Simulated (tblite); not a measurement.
Run report: CH₁₂B₆, geometry relaxation

CH₁₂B₆ (nido-B6H10 (Me for H, site d on B)), computed with GFN2-xTB geometry optimisation, gas phase (tblite 0.8.0).

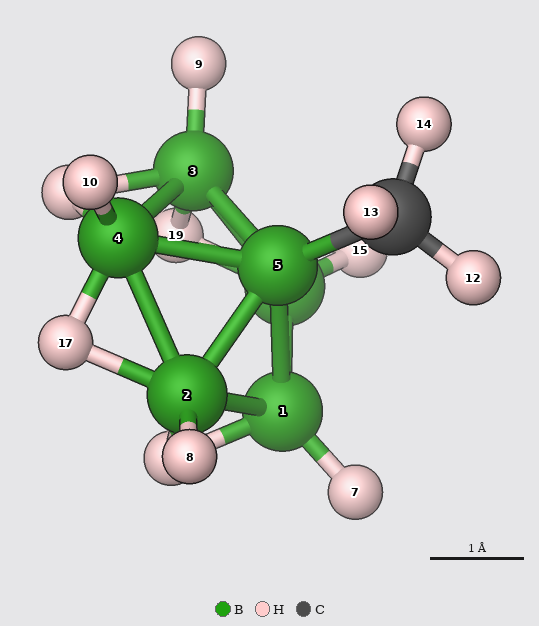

**Figure 1.** The starting structure (ball-and-stick view, seen at a tilt; atoms are numbered from 1 in the order of the input).

## Key numbers

```json
{"quantity": "outcome", "value": "converged"}
{"quantity": "total energy", "value": "−423.6997 eV"}
{"quantity": "hardware", "value": "1 CPU thread, shared host"}
{"quantity": "wall time", "value": "0.65 s"}
{"quantity": "peak memory", "value": "0.17 GiB"}
```

## Input file
```
{"job": {"xc": "GFN2-xTB", "basis": "xTB", "kind": "relax"}, "charge": 0, "multiplicity": 1}
B     -1.182300    -1.164900    -0.333000
B     -1.374400     0.273800     0.665300
B      0.728100     0.632500    -1.219000
B     -0.175400     1.560300     0.092000
B      0.276200    -0.160300     0.279800
B     -0.013700    -0.958500    -1.403700
H     -1.624000    -2.163100     0.102500
H     -1.899200     0.330800     1.723500
H      1.779000     0.964300    -1.618000
H      0.296600     2.383300     0.788400
C      1.344200    -0.721000     1.346100
H      1.123600    -1.746400     1.646700
H      1.356800    -0.125800     2.272200
H      2.369200    -0.721500     0.958300
H      0.638300    -1.762700    -1.948500
H     -2.135700    -0.217200    -0.255500
H     -1.436300     1.610300     0.166000
H     -0.030100     1.849300    -1.119400
H     -0.050600     0.145900    -2.151200
```

The first line tells a small driver script what to run in tblite; the rest is the geometry in Å.

Command:
```bash
OMP_NUM_THREADS=1 python <driver script> task.json out
```

## What the program printed
```
step      E/eV     max force
  0    -423.61139    0.394
  1    -423.61768    0.121
  2    -423.61932    0.095
  3    -423.61992    0.071
  4    -423.62025    0.040
  5    -423.62038    0.028
  6    -423.62051    0.036
  7    -423.62059    0.026
  8    -423.62064    0.014
  9    -423.62066    0.011
 10    -423.62069    0.014
 11    -423.62070    0.011
 12    -423.62072    0.010
 13    -423.62074    0.008
 14    -423.62075    0.009
 15    -423.62076    0.008
 16    -423.62078    0.011
 17    -423.62080    0.013
 18    -423.62082    0.011
 19    -423.62084    0.009
 20    -423.62085    0.009
 21    -423.62087    0.011
 22    -423.62088    0.013
 23    -423.62090    0.014
 24    -423.62092    0.013
 25    -423.62094    0.011
 26    -423.62096    0.011
 27    -423.62098    0.011
 28    -423.62100    0.013
 29    -423.62102    0.014
 30    -423.62106    0.015
 31    -423.62111    0.023
 32    -423.62119    0.030
 33    -423.62152    0.057
 34    -423.62098    0.048
 35    -423.61872    0.073
 36    -423.62106    0.039
 37    -423.62113    0.034
 38    -423.62675    0.126
 39    -423.62070    0.063
 40    -423.61584    0.190
 41    -423.62097    0.033
 42    -423.62111    0.017
 43    -423.62146    0.023
 44    -423.63862    0.339
 45    -423.62110    0.092
 46    -423.61941    0.141
 47    -423.62199    0.045
 48    -423.62792    0.140
 49    -423.62140    0.026
 50    -423.62119    0.016
 51    -423.63566    0.409
 52    -423.62098    0.043
 53    -423.61972    0.119
 54    -423.62131    0.011
 55    -423.62153    0.030
 56    -423.62007    0.090
 57    -423.62214    0.073
 58    -423.63405    0.345
 59    -423.62061    0.183
 60    -423.61945    0.128
 61    -423.62044    0.087
 62    -423.61956    0.123
 63    -423.62076    0.066
 64    -423.62103    0.052
 65    -423.62174    0.050
 66    -423.65526    0.253
 67    -423.62174    0.049
 68    -423.62117    0.044
 69    -423.62079    0.033
 70    -423.62103    0.048
 71    -423.62089    0.052
 72    -423.62126    0.047
 73    -423.62165    0.075
 74    -423.61973    0.112
 75    -423.62252    0.116
 76    -423.63754    0.496
 77    -423.62068    0.254
 78    -423.61535    0.264
 79    -423.62518    0.261
 80    -423.64735    0.601
 81    -423.57433    1.282
 82    -423.66265    0.454
 83    -423.66532    0.381
 84    -423.65935    0.459
 85    -423.68405    0.165
 86    -423.68618    0.113
 87    -423.68929    0.137
 88    -423.69014    0.121
 89    -423.69147    0.095
 90    -423.69222    0.094
 91    -423.69320    0.062
 92    -423.69393    0.070
 93    -423.69464    0.066
 94    -423.69524    0.062
 95    -423.69581    0.071
 96    -423.69633    0.086
 97    -423.69679    0.076
 98    -423.69715    0.061
 99    -423.69741    0.065
100    -423.69763    0.062
101    -423.69786    0.052
102    -423.69811    0.046
103    -423.69835    0.045
104    -423.69856    0.033
105    -423.69871    0.041
106    -423.69886    0.035
107    -423.69903    0.023
108    -423.69915    0.025
109    -423.69924    0.026
110    -423.69932    0.029
111    -423.69940    0.028
112    -423.69946    0.016
113    -423.69950    0.017
114    -423.69953    0.012
115    -423.69956    0.018
116    -423.69959    0.018
117    -423.69961    0.011
118    -423.69962    0.009
119    -423.69963    0.007
120    -423.69963    0.008
121    -423.69964    0.007
122    -423.69965    0.007
123    -423.69965    0.007
124    -423.69966    0.005
125    -423.69966    0.005
126    -423.69966    0.005
127    -423.69967    0.005
128    -423.69967    0.004
129    -423.69967    0.005
130    -423.69968    0.004
131    -423.69968    0.003
```

## Trajectory as extended XYZ (Å, eV, eV/Å), 12 frames, from step=0 to step=131
```
19
Properties=species:S:1:pos:R:3:forces:R:3 step=0 energy=-423.61139
B    -1.1823   -1.1649   -0.3330   -0.1240   0.0360   0.0570
B    -1.3744    0.2738    0.6653    0.0020   0.0350   0.2550
B     0.7281    0.6325   -1.2190   -0.1310  -0.0700   0.0750
B    -0.1754    1.5603    0.0920    0.0400  -0.1130   0.1320
B     0.2762   -0.1603    0.2798   -0.0600   0.0950  -0.2080
B    -0.0137   -0.9585   -1.4037    0.0730   0.1700   0.0040
H    -1.6240   -2.1631    0.1025   -0.0090  -0.0660   0.0350
H    -1.8992    0.3308    1.7235    0.0460  -0.0080  -0.1550
H     1.7790    0.9643   -1.6180    0.0440   0.0140  -0.0160
H     0.2966    2.3833    0.7884    0.0120   0.0150  -0.0400
C     1.3442   -0.7210    1.3461    0.1980   0.0870   0.3290
H     1.1236   -1.7464    1.6467    0.0390   0.0710  -0.0330
H     1.3568   -0.1258    2.2722    0.0290  -0.1880  -0.2880
H     2.3692   -0.7215    0.9583   -0.2170   0.0030   0.1010
H     0.6383   -1.7627   -1.9485    0.0970  -0.1460  -0.0970
H    -2.1357   -0.2172   -0.2555   -0.0290   0.0010  -0.0450
H    -1.4363    1.6103    0.1660   -0.0280  -0.0150  -0.0250
H    -0.0301    1.8493   -1.1194    0.0100   0.0860  -0.0640
H    -0.0506    0.1459   -2.1512    0.0060  -0.0070  -0.0170
19
Properties=species:S:1:pos:R:3:forces:R:3 step=11 energy=-423.62070
B    -1.1908   -1.1608   -0.3317    0.0060  -0.0030   0.0030
B    -1.3704    0.2734    0.6756    0.0070   0.0040  -0.0060
B     0.7203    0.6346   -1.2200    0.0080   0.0010   0.0070
B    -0.1718    1.5543    0.0995    0.0060  -0.0030  -0.0010
B     0.2772   -0.1584    0.2739    0.0030   0.0030   0.0000
B    -0.0094   -0.9568   -1.4016   -0.0010  -0.0060   0.0020
H    -1.6235   -2.1650    0.1073   -0.0030   0.0000   0.0040
H    -1.9023    0.3304    1.7213   -0.0060  -0.0030   0.0000
H     1.7756    0.9654   -1.6165   -0.0030   0.0030  -0.0030
H     0.3010    2.3864    0.7839    0.0000  -0.0020   0.0010
C     1.3453   -0.7200    1.3504   -0.0080   0.0020  -0.0080
H     1.1260   -1.7448    1.6447    0.0040  -0.0010  -0.0020
H     1.3578   -0.1304    2.2660   -0.0020  -0.0020   0.0030
H     2.3634   -0.7196    0.9648    0.0010   0.0020   0.0040
H     0.6411   -1.7704   -1.9523   -0.0040   0.0020   0.0040
H    -2.1350   -0.2170   -0.2628   -0.0010   0.0010  -0.0050
H    -1.4364    1.6038    0.1636   -0.0010   0.0000   0.0040
H    -0.0282    1.8591   -1.1183   -0.0020   0.0010  -0.0020
H    -0.0497    0.1451   -2.1553   -0.0030   0.0020  -0.0050
19
Properties=species:S:1:pos:R:3:forces:R:3 step=23 energy=-423.62090
B    -1.1900   -1.1595   -0.3297    0.0030  -0.0050   0.0030
B    -1.3714    0.2777    0.6720   -0.0010   0.0040   0.0070
B     0.7224    0.6312   -1.2214   -0.0050   0.0020   0.0100
B    -0.1666    1.5539    0.0982    0.0020   0.0080  -0.0110
B     0.2791   -0.1578    0.2729    0.0010   0.0000  -0.0020
B    -0.0082   -0.9592   -1.3999   -0.0040   0.0000  -0.0020
H    -1.6244   -2.1606    0.1147    0.0000  -0.0020  -0.0050
H    -1.9068    0.3283    1.7168    0.0040   0.0010   0.0010
H     1.7736    0.9684   -1.6226    0.0010  -0.0040   0.0000
H     0.3045    2.3850    0.7850    0.0000  -0.0020  -0.0030
C     1.3452   -0.7202    1.3502    0.0040  -0.0010   0.0090
H     1.1306   -1.7481    1.6376    0.0020   0.0000  -0.0050
H     1.3507   -0.1364    2.2699   -0.0030  -0.0030  -0.0010
H     2.3654   -0.7120    0.9696   -0.0060   0.0030   0.0020
H     0.6399   -1.7739   -1.9509    0.0030  -0.0010  -0.0020
H    -2.1324   -0.2142   -0.2693   -0.0030   0.0000   0.0000
H    -1.4349    1.5989    0.1708    0.0020  -0.0020   0.0000
H    -0.0345    1.8644   -1.1173    0.0000   0.0000   0.0050
H    -0.0517    0.1433   -2.1540    0.0000   0.0000  -0.0060
19
Properties=species:S:1:pos:R:3:forces:R:3 step=35 energy=-423.61872
B    -1.1915   -1.1606   -0.3328    0.0110  -0.0250  -0.0110
B    -1.3701    0.2672    0.6783   -0.0110  -0.0280   0.0140
B     0.7131    0.6518   -1.2198    0.0260  -0.0560  -0.0190
B    -0.1820    1.5486    0.1135    0.0180  -0.0040   0.0010
B     0.2762   -0.1586    0.2744    0.0000  -0.0080   0.0190
B    -0.0084   -0.9524   -1.4011   -0.0170  -0.0120   0.0150
H    -1.6237   -2.1674    0.1034    0.0050   0.0180  -0.0090
H    -1.9076    0.3293    1.7212    0.0000   0.0010  -0.0100
H     1.7748    0.9699   -1.6107    0.0080   0.0050  -0.0020
H     0.2908    2.3862    0.7903    0.0030   0.0070  -0.0020
C     1.3484   -0.7204    1.3475    0.0160  -0.0010   0.0220
H     1.1117   -1.7356    1.6667    0.0230   0.0520  -0.0120
H     1.3839   -0.1091    2.2509    0.0080  -0.0530  -0.0500
H     2.3624   -0.7486    0.9475   -0.0550   0.0020   0.0330
H     0.6437   -1.7675   -1.9501   -0.0060   0.0280   0.0170
H    -2.1372   -0.2191   -0.2639    0.0160   0.0030   0.0010
H    -1.4404    1.6123    0.1525   -0.0060   0.0230  -0.0040
H    -0.0081    1.8332   -1.1185   -0.0340   0.0560  -0.0010
H    -0.0459    0.1500   -2.1569   -0.0060  -0.0090  -0.0010
19
Properties=species:S:1:pos:R:3:forces:R:3 step=47 energy=-423.62199
B    -1.1889   -1.1579   -0.3263    0.0090   0.0010  -0.0010
B    -1.3713    0.2885    0.6679    0.0070   0.0130  -0.0130
B     0.7349    0.6053   -1.2184    0.0060  -0.0170   0.0020
B    -0.1512    1.5643    0.0744   -0.0110  -0.0080   0.0180
B     0.2820   -0.1571    0.2711   -0.0030   0.0020  -0.0080
B    -0.0078   -0.9658   -1.4019   -0.0060  -0.0090  -0.0030
H    -1.6244   -2.1568    0.1220    0.0030   0.0040   0.0030
H    -1.8987    0.3298    1.7174    0.0030  -0.0040   0.0060
H     1.7737    0.9601   -1.6329    0.0050   0.0030   0.0010
H     0.3205    2.3833    0.7750    0.0020   0.0000   0.0080
C     1.3409   -0.7196    1.3550   -0.0180   0.0120  -0.0180
H     1.1540   -1.7621    1.6016   -0.0090  -0.0410  -0.0020
H     1.3078   -0.1709    2.2938   -0.0100   0.0320   0.0300
H     2.3668   -0.6655    0.9978    0.0360   0.0060  -0.0060
H     0.6359   -1.7821   -1.9564   -0.0170  -0.0040  -0.0030
H    -2.1316   -0.2106   -0.2686   -0.0060  -0.0010   0.0010
H    -1.4278    1.5851    0.1888    0.0020  -0.0170   0.0020
H    -0.0670    1.9050   -1.1163   -0.0030   0.0220  -0.0200
H    -0.0576    0.1363   -2.1514    0.0090   0.0040   0.0030
19
Properties=species:S:1:pos:R:3:forces:R:3 step=59 energy=-423.62061
B    -1.1885   -1.1570   -0.3259    0.0150   0.0090   0.0050
B    -1.3727    0.2955    0.6647    0.0150  -0.0200  -0.0120
B     0.7354    0.6010   -1.2170    0.0620  -0.0310  -0.0420
B    -0.1454    1.5669    0.0668   -0.0370  -0.0490   0.1720
B     0.2831   -0.1554    0.2705   -0.0050  -0.0230   0.0200
B    -0.0060   -0.9668   -1.4010   -0.0080  -0.0340  -0.0220
H    -1.6250   -2.1546    0.1251    0.0050   0.0120   0.0030
H    -1.8991    0.3309    1.7149    0.0020  -0.0040   0.0150
H     1.7711    0.9598   -1.6379   -0.0080  -0.0010   0.0110
H     0.3237    2.3830    0.7733    0.0040   0.0030  -0.0080
C     1.3409   -0.7202    1.3555    0.0050   0.0140   0.0480
H     1.1587   -1.7680    1.5937    0.0200   0.0350  -0.0320
H     1.2973   -0.1798    2.3027    0.0110  -0.0160  -0.0700
H     2.3699   -0.6535    1.0008   -0.0490  -0.0100   0.0460
H     0.6388   -1.7833   -1.9567   -0.0370   0.0140   0.0120
H    -2.1303   -0.2076   -0.2707   -0.0100  -0.0070  -0.0010
H    -1.4277    1.5797    0.1969    0.0160   0.0010  -0.0190
H    -0.0724    1.9049   -1.1121   -0.0190   0.1030  -0.1370
H    -0.0615    0.1338   -2.1510    0.0150   0.0040   0.0130
19
Properties=species:S:1:pos:R:3:forces:R:3 step=71 energy=-423.62089
B    -1.1894   -1.1598   -0.3294   -0.0040   0.0050   0.0030
B    -1.3716    0.2818    0.6707   -0.0040  -0.0120   0.0090
B     0.7226    0.6282   -1.2205    0.0120   0.0060  -0.0080
B    -0.1636    1.5552    0.0950   -0.0030   0.0020   0.0120
B     0.2790   -0.1572    0.2733    0.0050  -0.0080   0.0040
B    -0.0088   -0.9597   -1.4004    0.0060  -0.0020  -0.0060
H    -1.6249   -2.1607    0.1146    0.0020   0.0030   0.0020
H    -1.9048    0.3298    1.7168    0.0010   0.0000   0.0020
H     1.7724    0.9673   -1.6241   -0.0020  -0.0060   0.0020
H     0.3068    2.3862    0.7826   -0.0020  -0.0040  -0.0070
C     1.3443   -0.7206    1.3513    0.0210  -0.0050   0.0280
H     1.1341   -1.7527    1.6312    0.0150   0.0410  -0.0130
H     1.3434   -0.1419    2.2760    0.0000  -0.0310  -0.0420
H     2.3664   -0.7034    0.9728   -0.0410  -0.0020   0.0250
H     0.6413   -1.7732   -1.9510   -0.0040  -0.0050  -0.0020
H    -2.1318   -0.2132   -0.2685   -0.0050  -0.0020  -0.0010
H    -1.4345    1.5954    0.1744    0.0060   0.0050  -0.0070
H    -0.0372    1.8659   -1.1177   -0.0070   0.0140  -0.0060
H    -0.0536    0.1420   -2.1546    0.0030   0.0000   0.0040
19
Properties=species:S:1:pos:R:3:forces:R:3 step=83 energy=-423.66532
B    -1.1873   -1.1517   -0.3004   -0.0220   0.1050   0.0940
B    -1.3741    0.3011    0.6522    0.1040   0.0680  -0.0370
B     0.8049    0.4905   -1.2216    0.1190  -0.0150   0.0180
B    -0.0774    1.6238   -0.0495   -0.0710  -0.1290   0.3510
B     0.3087   -0.1636    0.2500   -0.0580   0.0640  -0.0860
B    -0.0136   -1.0059   -1.3981    0.1840   0.0500  -0.1860
H    -1.6252   -2.1197    0.1960   -0.0070  -0.1540  -0.0010
H    -1.8875    0.3031    1.7095   -0.0020  -0.0050   0.0410
H     1.7910    0.9439   -1.6848   -0.1410  -0.1920   0.0590
H     0.4007    2.3538    0.7455    0.0300  -0.0550  -0.0320
C     1.3325   -0.7112    1.3686   -0.0410   0.0790   0.1050
H     1.2600   -1.7962    1.4454    0.0580   0.0310  -0.0080
H     1.1082   -0.3209    2.3648    0.1180  -0.0150  -0.1140
H     2.3767   -0.4751    1.1454   -0.1730  -0.0250   0.0840
H     0.5660   -1.8509   -1.9717    0.0120  -0.0460  -0.0900
H    -2.1172   -0.2061   -0.2957   -0.0700   0.0500   0.0380
H    -1.3726    1.5291    0.2634   -0.0020  -0.0110   0.0140
H    -0.2377    2.1498   -1.0955   -0.0710   0.2720  -0.2470
H    -0.0658    0.1155   -2.1309    0.0310  -0.0720  -0.0030
19
Properties=species:S:1:pos:R:3:forces:R:3 step=95 energy=-423.69581
B    -1.1829   -1.1519   -0.3069    0.0040   0.0070   0.0010
B    -1.3698    0.3023    0.6526    0.0170  -0.0080   0.0100
B     0.8198    0.4593   -1.2140    0.0200  -0.0250  -0.0020
B    -0.0810    1.6454   -0.0718    0.0110  -0.0290  -0.0010
B     0.3029   -0.1645    0.2429   -0.0490   0.0150  -0.0360
B    -0.0189   -1.0130   -1.4335   -0.0120  -0.0020   0.0000
H    -1.5964   -2.1429    0.1792    0.0010   0.0120  -0.0030
H    -1.8464    0.2966    1.7285   -0.0150  -0.0030   0.0190
H     1.8202    0.8624   -1.6706   -0.0080   0.0010  -0.0100
H     0.4251    2.3277    0.7455    0.0150  -0.0080   0.0120
C     1.3169   -0.6900    1.3810   -0.0520   0.0290  -0.0390
H     1.2775   -1.7773    1.4343    0.0320   0.0010   0.0260
H     1.0727   -0.3215    2.3761    0.0250   0.0160  -0.0150
H     2.3532   -0.4221    1.1808   -0.0160   0.0040   0.0330
H     0.5312   -1.8720   -2.0224    0.0060   0.0170  -0.0040
H    -2.1432   -0.2070   -0.2556    0.0000  -0.0050  -0.0170
H    -1.3679    1.5283    0.2779    0.0150  -0.0240   0.0010
H    -0.2758    2.2493   -1.0855    0.0150  -0.0110   0.0130
H    -0.0471    0.1002   -2.1459   -0.0110   0.0120   0.0120
19
Properties=species:S:1:pos:R:3:forces:R:3 step=107 energy=-423.69903
B    -1.1860   -1.1547   -0.3109   -0.0130   0.0170   0.0080
B    -1.3729    0.2937    0.6538   -0.0150  -0.0050  -0.0150
B     0.8212    0.4499   -1.2221   -0.0120  -0.0100  -0.0060
B    -0.0662    1.6326   -0.0643    0.0110   0.0050   0.0100
B     0.2984   -0.1717    0.2331   -0.0130  -0.0010   0.0100
B    -0.0263   -1.0139   -1.4415    0.0030   0.0000  -0.0150
H    -1.5986   -2.1443    0.1768   -0.0110  -0.0050  -0.0100
H    -1.8556    0.2818    1.7285    0.0170   0.0010  -0.0130
H     1.8217    0.8459   -1.6846   -0.0140   0.0100   0.0040
H     0.4510    2.2977    0.7609   -0.0060  -0.0020   0.0080
C     1.3099   -0.6742    1.3808    0.0050   0.0000   0.0030
H     1.2956   -1.7604    1.4564    0.0070  -0.0160   0.0000
H     1.0547   -0.2937    2.3679    0.0010   0.0190   0.0110
H     2.3417   -0.3880    1.1869    0.0210   0.0030   0.0100
H     0.5224   -1.8653   -2.0406   -0.0010  -0.0150  -0.0110
H    -2.1455   -0.2058   -0.2644    0.0120  -0.0060   0.0060
H    -1.3555    1.5194    0.2883    0.0020   0.0010   0.0030
H    -0.2595    2.2535   -1.0659    0.0030   0.0040  -0.0120
H    -0.0604    0.1068   -2.1466    0.0040  -0.0010   0.0110
19
Properties=species:S:1:pos:R:3:forces:R:3 step=119 energy=-423.69963
B    -1.1892   -1.1564   -0.3152    0.0060  -0.0020   0.0040
B    -1.3722    0.2908    0.6507   -0.0010   0.0050  -0.0030
B     0.8177    0.4470   -1.2224    0.0030   0.0000   0.0030
B    -0.0631    1.6305   -0.0614   -0.0010  -0.0040   0.0020
B     0.2991   -0.1763    0.2337    0.0000   0.0030  -0.0020
B    -0.0285   -1.0169   -1.4459   -0.0040  -0.0030   0.0030
H    -1.6084   -2.1462    0.1672   -0.0020   0.0020  -0.0030
H    -1.8528    0.2792    1.7255    0.0000  -0.0030   0.0020
H     1.8143    0.8495   -1.6869    0.0010  -0.0010  -0.0020
H     0.4539    2.2903    0.7680   -0.0010  -0.0010   0.0050
C     1.3130   -0.6699    1.3849   -0.0020   0.0000  -0.0020
H     1.3049   -1.7560    1.4678    0.0000  -0.0040   0.0000
H     1.0546   -0.2828    2.3691    0.0000   0.0040   0.0000
H     2.3445   -0.3796    1.1922    0.0020   0.0000  -0.0010
H     0.5160   -1.8685   -2.0497   -0.0030   0.0030   0.0010
H    -2.1446   -0.2054   -0.2679    0.0030   0.0010   0.0020
H    -1.3522    1.5183    0.2887    0.0000  -0.0020  -0.0020
H    -0.2514    2.2561   -1.0613   -0.0030   0.0010  -0.0050
H    -0.0655    0.1056   -2.1447    0.0030   0.0030   0.0000
19
Properties=species:S:1:pos:R:3:forces:R:3 step=131 energy=-423.69968
B    -1.1890   -1.1562   -0.3155    0.0020  -0.0010   0.0010
B    -1.3722    0.2910    0.6506   -0.0010  -0.0020   0.0000
B     0.8188    0.4469   -1.2223    0.0000  -0.0020   0.0000
B    -0.0646    1.6293   -0.0594    0.0020   0.0010  -0.0010
B     0.2994   -0.1760    0.2337    0.0000   0.0020   0.0000
B    -0.0287   -1.0166   -1.4459   -0.0010   0.0010  -0.0020
H    -1.6094   -2.1462    0.1654    0.0000  -0.0010   0.0000
H    -1.8527    0.2785    1.7256    0.0010  -0.0010   0.0000
H     1.8160    0.8488   -1.6864   -0.0020   0.0010   0.0020
H     0.4498    2.2895    0.7714    0.0000   0.0000  -0.0010
C     1.3139   -0.6695    1.3844    0.0000  -0.0010   0.0000
H     1.3010   -1.7551    1.4730   -0.0020  -0.0010   0.0020
H     1.0601   -0.2756    2.3671    0.0000   0.0010   0.0010
H     2.3463   -0.3852    1.1875    0.0000   0.0000  -0.0010
H     0.5144   -1.8682   -2.0509    0.0010   0.0020   0.0000
H    -2.1440   -0.2057   -0.2677   -0.0010   0.0000   0.0000
H    -1.3549    1.5177    0.2871    0.0010   0.0000   0.0000
H    -0.2509    2.2544   -1.0604    0.0000   0.0010   0.0000
H    -0.0632    0.1074   -2.1448   -0.0010  -0.0010   0.0010
```

Hardware: one thread of Intel Xeon 6975P-C. The machine was shared with other jobs.
